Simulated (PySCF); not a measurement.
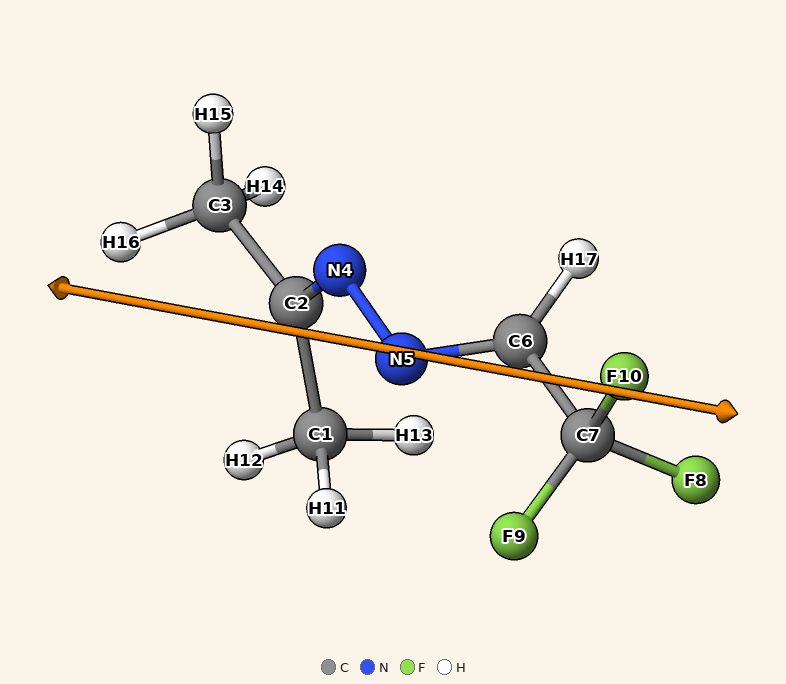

The double arrow shows the direction of the transition dipole to excited singlet state 3 (its length means nothing). The computed structure is the end point of a PBE0-D3(BJ)/def2-SVP optimisation. No frequency run is at hand to confirm it as a minimum. Method: TDDFT PBE0/def2-SVPD, vertical, IEF-PCM cyclohexane (non-equilibrium linear response), core orbitals frozen in the response (PySCF 2.14.0).

Question. How is the transition polarised?

Answer. Close to the long direction C3···F10.

Question. Give its energy, strength and character.

Answer. 6.05 eV (205 nm), oscillator strength 0.51, mainly HOMO → LUMO+1 (weight 0.65); transition dipole 4.70 D.

The TDDFT PBE0/def2-SVPD run behind this (17 atoms in its input) took 77 s (wall time) on one thread of Arm Neoverse V2, with a peak memory of 1.2 GiB. The host was shared, so the time is rough.
